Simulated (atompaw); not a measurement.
# A PAW (atompaw) potential for Ru, from input to tests

Task: generate the file, and judge it by its logarithmic derivatives, its ghosts and its cutoff.

The numbers are computed with atompaw 4.2.0.5 (PBEsol, scalar-relativistic, spin-unpolarised reference atom).

## Step 1: The design

The settings as typed:

```
element                 : ruthenium (Ru, Z = 44)
type                    : PAW
frozen core             : [Ar] 3d10 4s2
valence charge          : 14
reference configuration : 4p6 4d7 5s0.75 5p0.25
partial waves           : 5s (bound): rc 2.50 bohr; 5s channel at 0.35 Ry: rc 2.50 bohr; 4p (bound): rc 1.60 bohr; 5p (bound): rc 1.80 bohr; 4d (bound): rc 1.95 bohr; 4d channel at 1.9 Ry: rc 2.50 bohr
local potential         : vpsmatchnc scheme with l = 3 at 1 Ry, radius 2.15 bohr
core correction         : smooth core density matched at 2.00 bohr
augmentation charge     : besselshape compensation charge, radius 2.15 bohr; PAW radius 2.50 bohr; waves and projectors: custom polynom vanderbiltortho
```

An earlier all-electron run gives the scale for the radii.

All-electron outer shells of the reference configuration (PBEsol, scalar-relativistic, ld1.x):

| shell | level (eV) | outermost node (bohr) | outermost maximum (bohr) |
| --- | --- | --- | --- |
| 3d | -273.55 | – | 0.30 |
| 4s | -76.75 | 0.48 | 0.92 |
| 4p | -46.82 | 0.49 | 0.98 |
| 4d | -5.64 | 0.48 | 1.21 |
| 5s | -4.57 | 1.24 | 2.73 |
| 5p | -1.11 | 1.41 | 3.82 |

## Step 2: The generation run

Ru.input

```
Ru 44
GGA-PBESOL scalarrelativistic loggrid 1500 logderivrange -5 5 251
5 5 4 0 0 0
5 0 0.75
5 1 0.25
4 2 7
0 0 0
c
c
c
c
v
c
c
v
v
c
v
2
2.50 2.15 2.15 2.00
y
0.35
n
n
y
1.9
n
custom polynom vanderbiltortho besselshape
3 1 vpsmatchnc
2.50
2.50
1.60
1.80
1.95
2.50
PWSCFOUT
UPFDX 0.0125d0 UPFXMIN -7.d0 UPFZMESH 44.d0
END
```

Launch:

```bash
$ atompaw < Ru.input > Ru.log
```

The output, the file Ru (summary file):

```text
 Completed calculations for Ru (AE)

 Exchange-correlation type: GGA, Perdew-Burke-Ernzerhof modified (PBEsol)

 Radial integration grid is logarithmic 
 r0 =   1.9588811E-04 h =   8.6190767E-03   n =      1500 rmax =   8.0000000E+01

 Scalar relativistic calculation

 AEatom converged in  35 iterations
   nz     =  44.00
   delta  =       1.462839865462E-15

 All Electron Orbital energies:         
  n  l      occupancy      energy
  1  0      2.0000000E+00 -1.6114537E+03
  2  0      2.0000000E+00 -2.3173503E+02
  3  0      2.0000000E+00 -4.0814694E+01
  4  0      2.0000000E+00 -5.6412283E+00
  5  0      7.5000000E-01 -3.3605701E-01
  2  1      6.0000000E+00 -2.0758823E+02
  3  1      6.0000000E+00 -3.2881094E+01
  4  1      6.0000000E+00 -3.4413458E+00
  5  1      2.5000000E-01 -8.1712512E-02
  3  2      1.0000000E+01 -2.0105545E+01
  4  2      7.0000000E+00 -4.1467977E-01

 Total energy
   Total                    :    -9056.80447224130330

 ---
 Completed calculations for Ru (SC)

 Exchange-correlation type: GGA, Perdew-Burke-Ernzerhof modified (PBEsol)

 Radial integration grid is logarithmic 
 r0 =   1.9588811E-04 h =   8.6190767E-03   n =      1500 rmax =   8.0000000E+01

 Scalar relativistic calculation

 SCatom converged in   4 iterations
   nz     =  44.00
   delta  =       5.438264097857E-17

 Valence Electron Orbital energies:         
  n  l      occupancy      energy
   5  0      7.5000000E-01 -3.3605701E-01
   4  1      6.0000000E+00 -3.4413458E+00
   5  1      2.5000000E-01 -8.1712512E-02
   4  2      7.0000000E+00 -4.1467977E-01

 Total energy
   Total                    :    -9056.80447224147611
   Valence                  :     -376.85377002843234

 PAW parameters: 
       lmax =            2
         rc =    2.5019788177946132     
        irc =         1098
   rc_shape =    2.1609442661467511     
    rc_vloc =    2.1609442661467511     
    rc_core =    2.0169494596853772     
   Vloc: VPS match (norm-conservation) with l= 3;e=   1.0000E+00
   Projector type: polynomial pseudization + Vanderbilt ortho.
   Bessel compensation charge shape zeroed at   2.1609E+00

 Number of basis functions     6
 No.   n  nodes  l      Energy         Cp coeff         Occ
  1    5    4    0   -0.3360570E+00  0.1335426E+03  0.7500000E+00
  2  999    5    0    0.3500000E+00  0.1986132E+02  0.0000000E+00
  3    4    2    1   -0.3441346E+01  0.1738708E+01  0.6000000E+01
  4    5    3    1   -0.8171251E-01  0.9750986E+02  0.2500000E+00
  5    4    1    2   -0.4146798E+00  0.1522522E+01  0.7000000E+01
  6  999    2    2    0.1900000E+01  0.1011636E+01  0.0000000E+00

 Eigenvalues of overlap operator (in the basis of projectors):
    1        8.90587317E-01
    2        9.88486528E-01
    3        1.22535018E+00
    4        2.87751482E+03
    5        4.17077887E+03
    6        2.15868868E+04

 Orbital leakage outside PAW augmentation regions
   orb  is_core?  %out_of_sphere
   1 0    T           0.00
   2 0    T           0.00
   3 0    T           0.00
   4 0    T           0.14
   5 0    F          72.92
   2 1    T           0.00
   3 1    T           0.00
   4 1    F           0.64
   5 1    F          92.91
   3 2    T           0.00
   4 2    F          14.57

 Summary of PAW energies
   Total valence energy     :   -376.85430473172272
   Smooth energy            :     14.75892688863622
   One center               :   -391.61323162035893
   Smooth kinetic           :     46.01059566200275
   Vloc energy              :    -32.75968084183958
   Smooth exch-corr         :    -13.43111160343420
   One-center xc            :   -248.58873159861838
```

Wall time 3.7 s (1 thread, shared host).

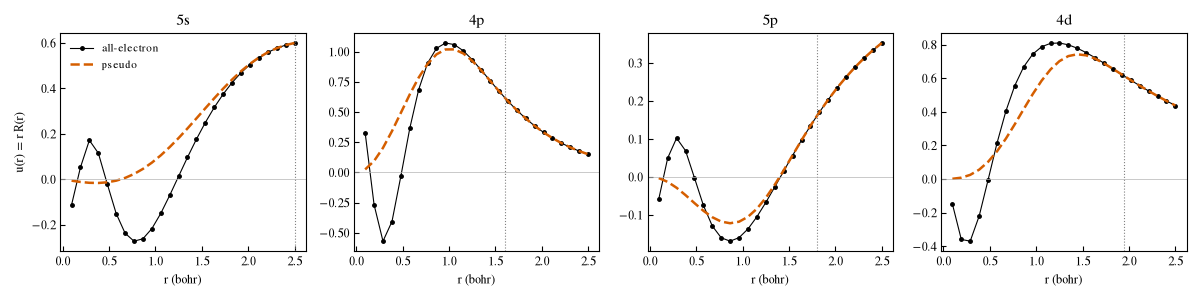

All-electron and pseudo partial waves (5s, 4p, 5p, 4d), with the matching radii dotted. The curves join 26 sampled radii, too few to resolve the innermost nodes.

## Step 3: Scattering by logarithmic derivatives

Taken from the files of the generation run. The phase is arctan(r·u′/u) with u = r·R, unwrapped, with energies in Ry. A pole is an energy at which the radial function vanishes at the test radius. The pseudo phase is shifted by a multiple of π to meet the all-electron one at the reference energy. Levels narrower than the energy grid can be missing from the poles. The last column is the largest difference on the grid between −1 and +1 Ry.

| channel | radius (bohr) | reference (Ry) | poles AE | poles PS | window around the reference with phases within 0.05 rad (Ry) | largest difference near zero (rad) |
| --- | --- | --- | --- | --- | --- | --- |
| s | 2.50 | -0.34 | 2.70 | 2.65 | below 4.1 | 0.000 |
| p | 2.50 | -0.08 | -3.36, 4.02 | -3.36, 4.00 | the whole range | 0.000 |
| d | 2.50 | -0.41 | 0.03 | 0.02, 4.27 | below 2.5 | 0.009 |

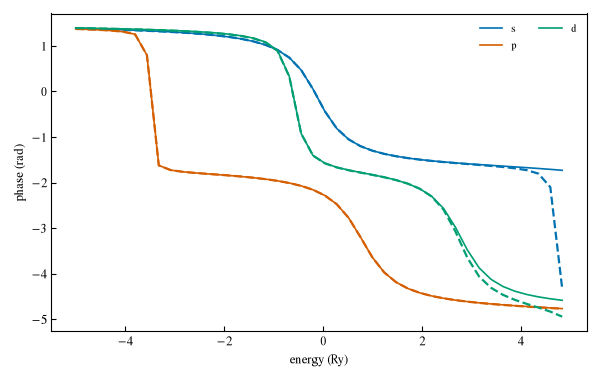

Phases by channel: all-electron solid, pseudo dashed.

## Step 4: Plane-wave convergence, by spherical Bessel functions

This step uses the generator's waves and projectors in a separate script. Basis: spherical Bessel functions vanishing at 20 bohr, q² up to the cutoff; potential fixed at the reference.

All-electron valence levels (Ry): 5s -0.3361, 4p -3.4413, 5p -0.0817, 4d -0.4147. The lowest levels of each channel (Ry) by cutoff; the last column sums, over occupied levels, occupation times the distance from the level at 400 Ry. A positive value at high cutoff is not a bound level.

| cutoff (Ry) | s #1 | s #2 | p #1 | p #2 | d #1 | f #1 | Σ f·Δε (mRy) |
| --- | --- | --- | --- | --- | --- | --- | --- |
| 8 | -7.7729 | -0.3355 | -1.6280 | -0.0352 | 0.0403 | 0.0917 | 14077.2 |
| 12 | -9.1169 | -0.3359 | -2.6953 | -0.0660 | 0.0374 | 0.0917 | 7645.3 |
| 18 | -9.4224 | -0.3360 | -3.3487 | -0.0806 | -0.3931 | 0.0917 | 707.5 |
| 25 | -9.5137 | -0.3361 | -3.4371 | -0.0816 | -0.4131 | 0.0917 | 36.7 |
| 40 | -9.6143 | -0.3361 | -3.4403 | -0.0816 | -0.4144 | 0.0917 | 8.1 |
| 50 | -9.6344 | -0.3361 | -3.4411 | -0.0817 | -0.4146 | 0.0917 | 1.9 |
| 60 | -9.6412 | -0.3361 | -3.4413 | -0.0817 | -0.4146 | 0.0917 | 0.8 |
| 80 | -9.6440 | -0.3361 | -3.4413 | -0.0817 | -0.4147 | 0.0917 | 0.3 |
| 400 | -9.6445 | -0.3361 | -3.4413 | -0.0817 | -0.4147 | 0.0917 | 0.0 |

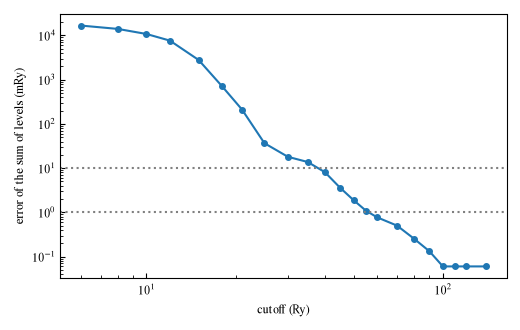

Occupation-weighted error of the valence levels against the cutoff; the dotted lines mark 10 and 1 mRy.

The sum stays within 10 mRy from 40 Ry and within 1 mRy from 60 Ry. The sum leaves out empty levels, which can need more. Ghost test: ghost state, bound below the all-electron valence or empty levels of the same l: s at -131.2 eV.

## Step 5: Results

```
                                                quantity                              value
               cutoffs for 10 and 1 mRy, occupied levels                    40 Ry and 60 Ry
                                            bound ghosts                    s at -131.22 eV
largest phase difference near zero energy, channels read                          0.009 rad
         lowest eigenvalue of the overlap (Bessel basis)                          0.214 (s)
        share of valence orbitals outside the PAW sphere  5s 73 %, 4p 1 %, 5p 93 %, 4d 15 %
                                                UPF file                            written
```

In words: It has a bound ghost (s), a state that the atom doesn't have, and that rules the file out. It counts as of middling hardness, with 40 Ry needed at the looser tolerance. The slowest occupied level is 4p: taken alone it needs 45 Ry to come within 1 mRy, against 35 Ry for 4d. Near zero energy the phases of the channels with partial waves agree within 0.009 rad. All of this concerns the isolated atom, not yet a solid.
